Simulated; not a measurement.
**C4H9Br (1-bromobutane) at SVWN5/6-31G(d) (spherical functions)**

Aim: the electronic atomisation energy of C4H9Br (1-bromobutane) at SVWN5/6-31G* (spherical functions), from 4 runs. 

The calculation is run with an electronic-structure code.

42 further runs of the same task are left out: 42 set aside as unsound or not needed. Runs told in other sessions of the task aren't counted.

## 1. Starting point

The species is C4H9Br (14 atoms), meant as a singlet with charge 0. SMILES: `CCCCBr`. Geometry: relaxed at PBE0-D4/def2-TZVP. This is one conformer, not always the lowest.

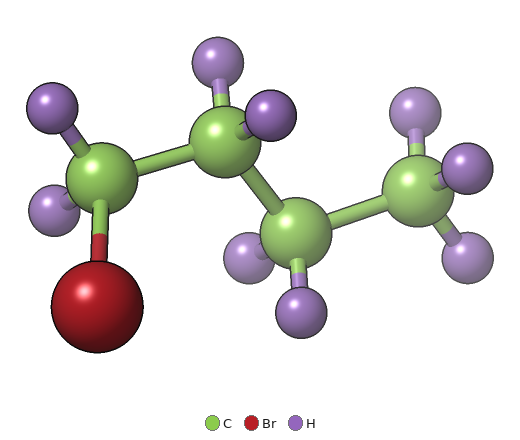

Viewed from a chosen angle; carbon green, bromine red, hydrogen purple.

## 2. A single-point energy at SVWN5/6-31G(d) (spherical functions)

Input file in.yaml:

```yaml
crystal:
  periodic: [false, false, false]
  atoms:
    - {symbol: C, position_ang: [-1.516500, 0.760050, 0.991960]}
    - {symbol: C, position_ang: [-0.650650, 0.363290, -0.190420]}
    - {symbol: C, position_ang: [0.578470, -0.424140, 0.228600]}
    - {symbol: C, position_ang: [1.459110, -0.870240, -0.912380]}
    - {symbol: Br, position_ang: [2.304120, 0.629030, -1.836590]}
    - {symbol: H, position_ang: [-1.867060, -0.118230, 1.541580]}
    - {symbol: H, position_ang: [-0.959630, 1.387090, 1.693700]}
    - {symbol: H, position_ang: [-2.395290, 1.322980, 0.670930]}
    - {symbol: H, position_ang: [-0.334750, 1.256960, -0.736500]}
    - {symbol: H, position_ang: [-1.237300, -0.236170, -0.896350]}
    - {symbol: H, position_ang: [1.172270, 0.156930, 0.941720]}
    - {symbol: H, position_ang: [0.263390, -1.333560, 0.758370]}
    - {symbol: H, position_ang: [0.898830, -1.401790, -1.680720]}
    - {symbol: H, position_ang: [2.285010, -1.492170, -0.573910]}
basis:
  gaussian: {orbitals: 6-31G_st_-spherical.json}
output: {orbitals: {seedname: orbitals}}
accuracy: high
hamiltonian: {xc: {name: SVWN5}}
```

The basis set 6-31G* is read from a file made from the Basis Set Exchange's data (not shown).

On the command line:

```console
$ dft run in.yaml --threads 1 --pin off --max-ram 3480MiB --events-out events.jsonl --progress --plain --runs-dir runs
```

The log of the run:

```text
Warning: RAYON_NUM_THREADS=1 ignored (pool sized by the plan → 1); use --threads N
Functional definition: SVWN5
  name "SVWN5"
  exchange = slater_x
  correlation = vwn5_c
2548 factors; integrals over basis functions are off by at most 1.3e-8 eV
mean field evaluation 1: about -74183.3744 eV, gradient 6.9e1 eV
mean field evaluation 2: about -74164.7262 eV, gradient 1.1e2 eV
mean field evaluation 4: about -74195.3276 eV, gradient 7.0e0 eV
mean field evaluation 8: about -74195.4342 eV, gradient 4.5e-1 eV
mean field evaluation 16: about -74195.4347 eV, gradient 3.8e-5 eV
mean field -74195.43467394 eV, -2726.6319327953 hartree, gradient 7.2e-8 eV, S^2 0.000000; 0 other end points of the search recorded, 0 dependent functions left out
reference -74195.43467666 eV, -2726.6319328954 hartree; 34, 34 occupied and 72, 72 virtual orbitals, 2548 factors
Total energy: -74195.43467666 eV, -2726.6319328954 hartree
```

Wall time 4.5 s (1 thread of Intel Xeon 6975P-C (Granite Rapids), shared host); peak memory 0.33 GiB.

## 3. The Br atom, same level

Input file input.yaml:

```yaml
crystal:
  periodic: [false, false, false]
  atoms:
    - {symbol: Br, position_ang: [0.000000, 0.000000, 0.000000]}
basis:
  gaussian: {orbitals: 6-31G_st_-spherical.json}
magnetization: {spin_polarized: true, initial_magnetization: 1}
hamiltonian: {xc: {name: SVWN5}}
accuracy: high
```

The basis set 6-31G* is read from a file made from the Basis Set Exchange's data (not shown).

Run the same way, it converges to -2570.23777 Eh (log not shown).

## 4. The C atom at the same level

Input file molecule.yaml:

```yaml
crystal:
  periodic: [false, false, false]
  atoms:
    - symbol: C
      position_ang: [0.000000, 0.000000, 0.000000]
basis:
  gaussian:
    orbitals: 6-31G_st_-spherical.json
magnetization:
  spin_polarized: true
  initial_magnetization: 2
hamiltonian:
  xc: {name: SVWN5}
accuracy: high
```

The basis set 6-31G* is read from a file made from the Basis Set Exchange's data (not shown).

Run the same way, it converges to -37.45018 Eh (log not shown).

## 5. The H atom at the same level

Input file in.yaml:

```yaml
crystal:
  periodic: [false, false, false]
  atoms:
    - {symbol: H, position_ang: [0.000000, 0.000000, 0.000000]}
basis:
  gaussian:
    orbitals: "6-31G*"
total_charge: 0
magnetization:
  spin_polarized: true
  initial_magnetization: 1
hamiltonian:
  xc: {name: SVWN5}
accuracy: high
```

Run the same way, it converges to -0.47604 Eh (log not shown).

## 6. Outcome

At SVWN5/6-31G* (spherical functions):

```
                     quantity           value
       molecule: total energy  -2726.63193 Eh
        molecule: HOMO energy        -6.43 eV
        molecule: LUMO energy        -0.82 eV
      molecule: HOMO–LUMO gap         5.61 eV
        Br atom: total energy  -2570.23777 Eh
                Br atom: ⟨S²⟩           0.751
         C atom: total energy    -37.45018 Eh
                 C atom: ⟨S²⟩           2.001
         H atom: total energy     -0.47604 Eh
                 H atom: ⟨S²⟩           0.750
electronic atomisation energy       62.833 eV
```

Taking the molecule apart into free atoms costs 62.83 eV (1449 kcal/mol), before zero-point energy and without spin-orbit coupling.
